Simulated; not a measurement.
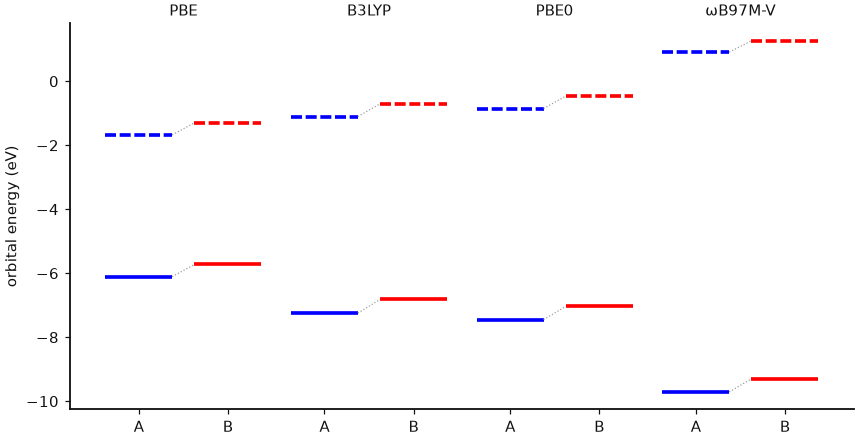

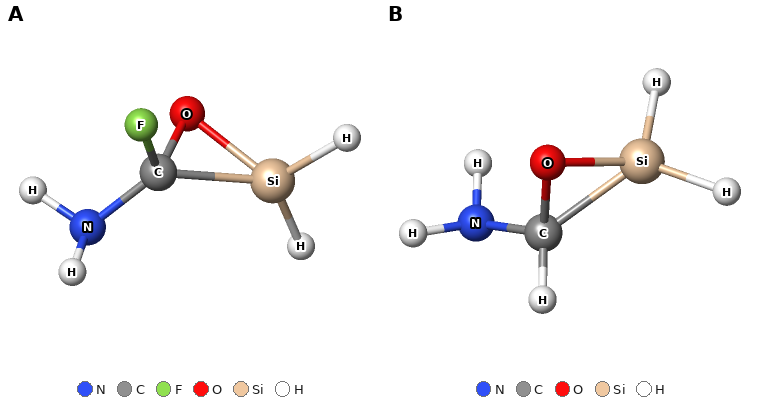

One change: A, CH₄FNOSi (SMILES N[C@]1(F)O[SiH2]1), becomes B, CH₅NOSi (SMILES N[C@@H]1O[SiH2]1). F on C is replaced by H. HOMO (solid) and LUMO (dashed) computed in def2-TZVPP at PBE0-D4/def2-TZVP geometries, both minima by their frequencies, gas phase. Empty levels above zero depend strongly on the basis.

**What does the change do to HOMO and LUMO?**

PBE: the HOMO rises by 0.38 eV, the LUMO rises by 0.38 eV, and the separation goes from 4.43 to 4.43 eV. B3LYP: the HOMO rises by 0.43 eV, the LUMO rises by 0.40 eV, and the separation goes from 6.15 to 6.11 eV. PBE0: the HOMO rises by 0.41 eV, the LUMO rises by 0.39 eV, and the separation goes from 6.60 to 6.57 eV. ωB97M-V: the HOMO rises by 0.41 eV, the LUMO rises by 0.36 eV, and the separation goes from 10.62 to 10.57 eV.

**Do the functionals agree on the effect?**

They agree on the direction for both levels; the HOMO shift lies between 0.38 and 0.43 eV and the LUMO shift between 0.36 and 0.40 eV, while the separations themselves differ by up to 6.2 eV between functionals.
